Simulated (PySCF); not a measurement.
**NMR shielding calculation, with input and output: CH₃FOSi**

- system: CH₃FOSi, SMILES O=C[SiH2]F
- method: GIAO CAM-B3LYP/aug-cc-pVDZ NMR shielding, non-relativistic, gas phase (PySCF 2.14.0)

The geometry comes from this level: GFN2-xTB. It belongs to a series of runs on one base structure; here: CAM-B3LYP/aug-cc-pVDZ; guess sap. Figures and captions count atoms from 1; the log counts them from 0 in places.

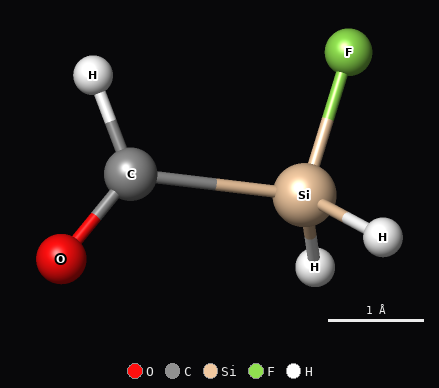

**Figure 1.** The structure as given in the input (ball-and-stick view, seen at a tilt). Bond lengths as drawn: C–H 1.11 Å, C–O 1.20 Å, C–Si 1.92 Å, F–Si 1.61 Å and H–Si 1.45 Å.

The input:
```
{"job": {"kind": "nmr", "xc": "CAM-B3LYP", "basis": "aug-cc-pVDZ", "pop": true, "scf": {"guess": "sap"}}, "charge": 0, "multiplicity": 1}
O      1.929237    -0.817581    -0.213883
C      1.120079     0.072897    -0.170343
Si    -0.760549    -0.165349     0.119313
F     -1.330605     1.340380     0.072143
H      1.465766     1.123326    -0.305844
H     -1.036030    -0.670690     1.451386
H     -1.384566    -0.878080    -0.979851
```

The first line tells a small driver script what to run in PySCF; the rest is the geometry in Å.

Machine: 1 CPU thread, shared host.

Command:
```bash
OMP_NUM_THREADS=1 python <driver script> task.json out
```

Output:
```
final grid: 62064 points
cycle   1  E = -504.0952762836  dE = -1.679e-01  |g| = 1.166e+00  |ddm| = 5.555e+00
cycle   2  E = -503.8142716812  dE =  2.810e-01  |g| = 1.788e+00  |ddm| = 4.445e+00
cycle   3  E = -504.4351676055  dE = -6.209e-01  |g| = 2.908e-01  |ddm| = 2.623e+00
cycle   4  E = -504.4508020211  dE = -1.563e-02  |g| = 7.212e-02  |ddm| = 4.751e-01
cycle   5  E = -504.4518374108  dE = -1.035e-03  |g| = 9.973e-03  |ddm| = 1.163e-01
cycle   6  E = -504.4518588092  dE = -2.140e-05  |g| = 4.484e-03  |ddm| = 2.865e-02
cycle   7  E = -504.4518625853  dE = -3.776e-06  |g| = 1.293e-03  |ddm| = 7.553e-03
cycle   8  E = -504.4518631590  dE = -5.737e-07  |g| = 2.002e-04  |ddm| = 3.493e-03
cycle   9  E = -504.4518631922  dE = -3.319e-08  |g| = 4.290e-05  |ddm| = 9.073e-04
cycle  10  E = -504.4518631944  dE = -2.253e-09  |g| = 1.091e-05  |ddm| = 2.127e-04
cycle  11  E = -504.4518631945  dE = -9.368e-11  |g| = 1.878e-06  |ddm| = 4.112e-05
converged SCF energy = -504.4518631945

GIAO shielding tensors (ppm)
atom      isotropic    diamagn.    paramagn.     s11        s22        s33       span
  0 O     -536.289     386.212    -922.501  -1561.370   -473.686    426.189   1987.559
  1 C      -47.432     233.529    -280.962   -163.532    -77.699     98.934    262.466
  2 Si     444.484     890.154    -445.671    376.911    420.528    536.012    159.101
  3 F      418.771     470.462     -51.691    401.600    419.366    435.347     33.747
  4 H       19.104      30.683     -11.579     13.232     20.836     23.244     10.012
  5 H       26.899      27.218      -0.319     23.495     25.866     31.335      7.839
  6 H       26.901      27.214      -0.314     23.497     25.864     31.340      7.843
```

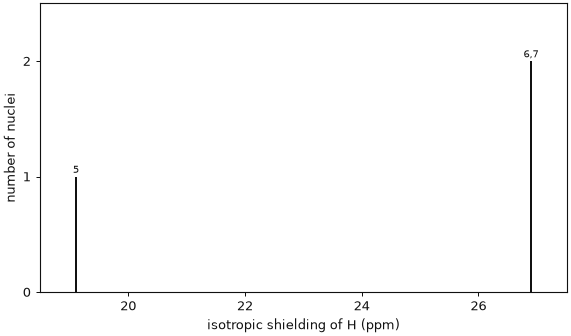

**Figure 2.** Isotropic shieldings of the hydrogen nuclei in this fixed geometry, labelled by atom number; shielding grows to the right, so chemical shift grows to the left. The least shielded is H5 (19.1 ppm), the most shielded H7 (26.9 ppm).

Summary:

| quantity | value |
| --- | --- |
| outcome | converged |
| total energy | −504.451863 hartree |
| HOMO | −8.80 eV |
| LUMO | −0.80 eV |
| dipole moment | 1.24 D |
| isotropic shielding, O | −536.3 ppm |
| isotropic shielding, C | −47.4 ppm |
| isotropic shielding, Si | 444.5 ppm |
| isotropic shielding, F | 418.8 ppm |
| isotropic shielding, H | 19.1 to 26.9 ppm |
| wall time | 8.4 s |
| peak memory | 0.55 GiB |

Remarks:

Settings chosen away from the usual ones: CAM-B3LYP/aug-cc-pVDZ; guess sap.

Hardware used: one thread of Arm Neoverse V1. The machine was shared with other jobs.
